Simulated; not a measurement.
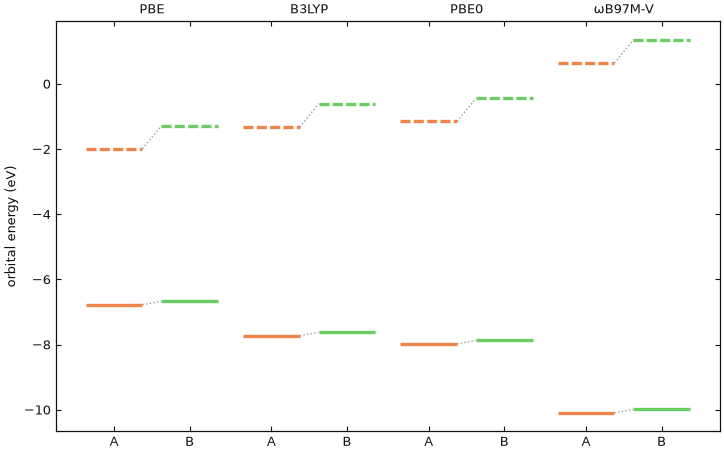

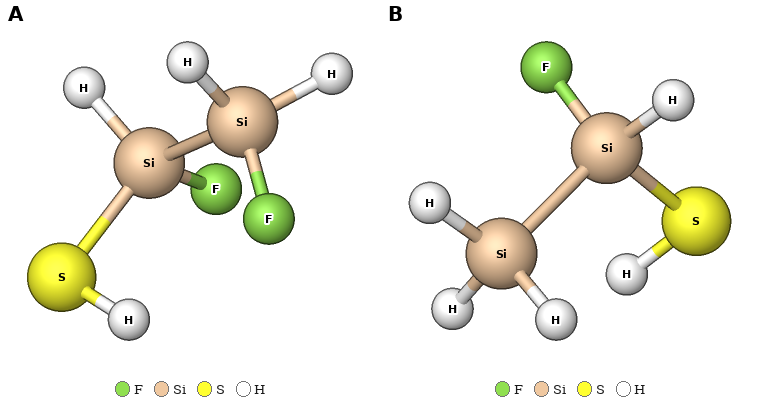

One change: A, Si₂H₄SF₂ (SMILES F[SiH2][Si@@H](F)S), becomes B, Si₂H₅SF (SMILES F[Si@@H]([SiH3])S). F on Si is replaced by H. HOMO (solid) and LUMO (dashed) computed in def2-TZVPP at PBE0-D4/def2-TZVP geometries, both minima by their frequencies, gas phase. Empty levels above zero depend strongly on the basis.

> What does the change do to HOMO and LUMO?

PBE: the HOMO rises by 0.10 eV, the LUMO rises by 0.70 eV, and the separation goes from 4.79 to 5.39 eV. B3LYP: the HOMO rises by 0.11 eV, the LUMO rises by 0.72 eV, and the separation goes from 6.41 to 7.01 eV. PBE0: the HOMO rises by 0.11 eV, the LUMO rises by 0.71 eV, and the separation goes from 6.83 to 7.42 eV. ωB97M-V: the HOMO rises by 0.11 eV, the LUMO rises by 0.71 eV, and the separation goes from 10.73 to 11.33 eV.

> Do the functionals agree on the effect?

They agree on the direction for both levels; the HOMO shift lies between 0.10 and 0.11 eV and the LUMO shift between 0.70 and 0.72 eV, while the separations themselves differ by up to 5.9 eV between functionals.

Caveats: one conformer of each flexible molecule.
